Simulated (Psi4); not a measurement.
**C2H4Cl2 (1,2-dichloroethane): PBE/6-31G(d) (spherical functions)**

What is the vertical ionisation energy of C2H4Cl2 (1,2-dichloroethane) at PBE/6-31G* (spherical functions)? The job is set up through a Python script.

The results are computed with Psi4 1.11.

2 further runs of the same task are left out: 1 that didn't finish, 1 set aside as unsound or not needed.

## 1. Starting point

C2H4Cl2: 8 atoms, total charge 0, spin state singlet. As SMILES, `ClCCCl`. The coordinates come from a PBE0-D4/def2-TZVP relaxation. This is one conformer, not always the lowest.

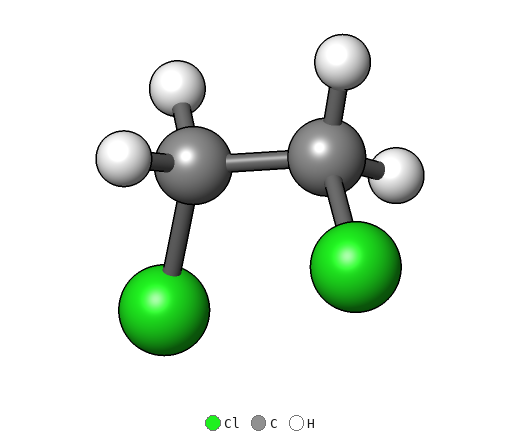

The structure, seen from a chosen angle (chlorine green, carbon grey, hydrogen white).

## 2. A single-point energy at PBE/6-31G(d) (spherical functions)

c2h4cl2.xyz

```xyz
8
C2H4Cl2
Cl    -2.043530     0.146710    -0.469250
C     -0.462920     0.562090     0.226000
C      0.627600    -0.371560    -0.222240
Cl     0.432340    -2.010930     0.432390
H     -0.226170     1.575680    -0.101920
H     -0.570340     0.551100     1.309740
H      1.589520     0.001780     0.133100
H      0.653500    -0.454880    -1.307840
```

run.py

```python
import psi4

psi4.set_memory('1600 MB')
psi4.set_num_threads(1)
psi4.core.set_output_file('output.dat', False)

with open('c2h4cl2.xyz') as f:
    atoms = ''.join(f.readlines()[2:])
mol = psi4.geometry('0 1\n' + atoms + 'symmetry c1\nno_reorient\nno_com')

options = {'basis': '6-31G*', 'puream': True, 'e_convergence': 1e-09, 'd_convergence': 1e-08, 'scf_type': 'pk', 'dft_radial_points': 99, 'dft_spherical_points': 590}
psi4.set_options(options)

e_tot, wfn = psi4.energy("pbe", return_wfn=True)
psi4.oeprop(wfn, "DIPOLE", "LOWDIN_CHARGES", "WIBERG_LOWDIN_INDICES", title="PBE")
print('E =', round(e_tot, 9))
```

Launch:

```sh
$ python run.py
```

output.dat, shortened:

```text
[...]
  Running in c1 symmetry.
[...]
  Nuclear repulsion =  203.328104676692249
[...]
  Multiplicity = 1
[...]
  Nalpha       = 25
  Nbeta        = 25
[...]
    Number of basis functions: 72
[...]
   @RKS iter   1:  -998.27117803635144    1.59927e-02   8.76236e-03 ADIIS/DIIS
[...]
   @RKS iter  11:  -998.48815056845569    0.00000e+00   5.60245e-09 DIIS
[...]
    Orbital Energies [Eh]
    ---------------------
    Doubly Occupied:
       1A   -100.653534     2A   -100.653517     3A     -9.962587
       4A     -9.962532     5A     -9.168845     6A     -9.168790
       7A     -6.994653     8A     -6.994646     9A     -6.982555
      10A     -6.982546    11A     -6.982295    12A     -6.982278
      13A     -0.816780    14A     -0.769759    15A     -0.664987
      16A     -0.563976    17A     -0.448267    18A     -0.440297
      19A     -0.400765    20A     -0.365093    21A     -0.360701
      22A     -0.270304    23A     -0.264837    24A     -0.258022
      25A     -0.254905
[...]
  @RKS Final Energy:  -998.48815056845569
   => Energetics <=
    Nuclear Repulsion Energy =            203.3281046766922486
    One-Electron Energy =               -1780.4523756607325140
    Two-Electron Energy =                 647.0206047573083197
    DFT Exchange-Correlation Energy =     -68.3844843417237200
    Empirical Dispersion Energy =           0.0000000000000000
    VV10 Nonlocal Energy =                  0.0000000000000000
    Total Energy =                       -998.4881505684556942
[...]
 Multipole Moments:
 ------------------------------------------------------------------------------------
     Multipole            Electronic (a.u.)      Nuclear  (a.u.)        Total (a.u.)
 ------------------------------------------------------------------------------------
 L = 1.  Multiply by 2.5417464519 to convert [e a0] to [Debye]
 Dipole X            :         47.8761270          -47.1593249            0.7168021
 Dipole Y            :         55.3949698          -54.5656151            0.8293547
 Dipole Z            :          1.0953957           -1.0789958            0.0163999
 Magnitude           :                                                    1.0963135
[...]
```

Standard output:

```text
E = -998.488150568
```

Run time: 17 s. Hardware: 1 thread of Intel Xeon Platinum 8259CL at 2.50GHz (Skylake/Cascade Lake), shared host; peak memory 1 GiB.

## 3. The doublet cation

c2h4cl2.xyz is that of step 2.

run.py

```python
import psi4

psi4.set_memory(1600000000)
psi4.set_num_threads(1)
psi4.core.set_output_file('c2h4cl2.out', False)

with open('c2h4cl2.xyz') as f:
    atoms = ''.join(f.readlines()[2:])
m = psi4.geometry('1 2\n' + atoms + 'symmetry c1\nno_reorient\nno_com')

psi4.set_options({
    'basis': '6-31G*',
    'reference': 'uks',
    'puream': True,
    'e_convergence': 1e-09,
    'd_convergence': 1e-08,
    'scf_type': 'pk',
    'dft_radial_points': 99,
    'dft_spherical_points': 590,
    'maxiter': 100,
})

e, wfn = psi4.energy('pbe', molecule=m, return_wfn=True)
print(f'pbe energy: {e:.10f} Eh')
```

Launch:

```sh
$ python run.py
```

c2h4cl2.out, shortened:

```text
[...]
  Running in c1 symmetry.
[...]
  Nuclear repulsion =  203.328104676692249
[...]
  Multiplicity = 2
[...]
  Nalpha       = 25
  Nbeta        = 24
[...]
    Number of basis functions: 72
[...]
   @UKS iter   1:  -997.92069619969982    3.66475e-01   8.46426e-03 DIIS/ADIIS
[...]
   @UKS iter  20:  -998.11474382972085   -1.93268e-12   9.17343e-09 DIIS
[...]
   @S^2 Observed:                7.510369310E-01
[...]
    Orbital Energies [Eh]
    ---------------------
    Alpha Occupied:
       1A   -100.928297     2A   -100.928280     3A    -10.184416
       4A    -10.184362     5A     -9.441503     6A     -9.441447
       7A     -7.265250     8A     -7.265240     9A     -7.262373
      10A     -7.262362    11A     -7.252090    12A     -7.252079
      13A     -1.064151    14A     -1.027751    15A     -0.903132
      16A     -0.790531    17A     -0.675991    18A     -0.669409
      19A     -0.631509    20A     -0.598871    21A     -0.596278
      22A     -0.522620    23A     -0.520931    24A     -0.515607
      25A     -0.499381
    Alpha Virtual:
[...]
  @UKS Final Energy:  -998.11474382972085
   => Energetics <=
    Nuclear Repulsion Energy =            203.3281046766922486
    One-Electron Energy =               -1767.9764038314813206
    Two-Electron Energy =                 634.5660727589163344
    DFT Exchange-Correlation Energy =     -68.0325174338480139
    Empirical Dispersion Energy =           0.0000000000000000
    VV10 Nonlocal Energy =                  0.0000000000000000
    Total Energy =                       -998.1147438297208510
[...]
 Multipole Moments:
 ------------------------------------------------------------------------------------
     Multipole            Electronic (a.u.)      Nuclear  (a.u.)        Total (a.u.)
 ------------------------------------------------------------------------------------
 L = 1.  Multiply by 2.5417464519 to convert [e a0] to [Debye]
 Dipole X            :         46.8695093          -47.1593249           -0.2898156
 Dipole Y            :         54.2302800          -54.5656151           -0.3353352
 Dipole Z            :          1.0723666           -1.0789958           -0.0066292
 Magnitude           :                                                    0.4432682
[...]
```

Standard output:

```text
pbe energy: -998.1147438297 Eh
```

It took 38 s on 1 thread of Intel Xeon Platinum 8259CL at 2.50GHz (Skylake/Cascade Lake), shared host; peak memory 1.1 GiB.

## 4. Summary of results

Level: PBE/6-31G* (spherical functions).

| quantity | value |
| --- | --- |
| singlet C2H4Cl2: total energy | -998.48815 Eh |
| singlet C2H4Cl2: dipole moment | 2.79 D |
| singlet C2H4Cl2: HOMO energy | -6.94 eV |
| singlet C2H4Cl2: LUMO energy | -0.43 eV |
| singlet C2H4Cl2: HOMO–LUMO gap | 6.51 eV |
| doublet cation: total energy | -998.11474 Eh |
| doublet cation: HOMO energy (highest over α and β) | -13.41 eV |
| doublet cation: LUMO energy (lowest over α and β) | -13.37 eV |
| doublet cation: ⟨S²⟩ | 0.751 |
| vertical ionisation energy (to the doublet cation) | 10.161 eV |

**Reading.** The vertical ionisation energy comes to 10.16 eV (980 kJ/mol). −ε(HOMO) before ionisation, 6.94 eV, is 3.22 eV below this ionisation energy.
